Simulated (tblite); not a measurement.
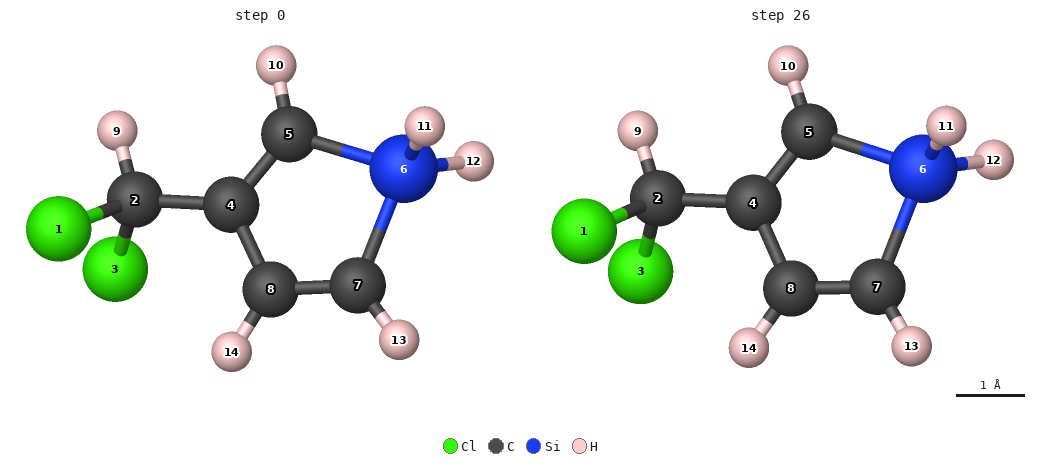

The structure of C₅H₆Cl₂Si before (left) and after (right) a relaxation, at one scale.

Style: ball-and-stick. Shown at a tilt.

All numbers below come from GFN2-xTB geometry optimisation, gas phase (tblite). 

> What changed between the two?

The energy falls by 0.139 eV in 26 geometry steps. H13 moves most after the best rigid fit: 0.15 Å. By element the largest moves are H 0.15 Å, Cl 0.09 Å, C 0.05 Å, Si 0.01 Å. Among the contacts that change: Si6–H12 1.485 → 1.462 Å, Si6–H11 1.480 → 1.462 Å, Si6–C7 1.869 → 1.887 Å, C4–C5 1.356 → 1.341 Å. Among the angles between lasting bonds that change: Si6–C5–H10 120.6° → 128.6°, Si6–C7–H13 121.2° → 128.4°, C4–C5–H10 127.7° → 122.1°. The run took 0.86 s on 1 thread of AMD EPYC (shared host).
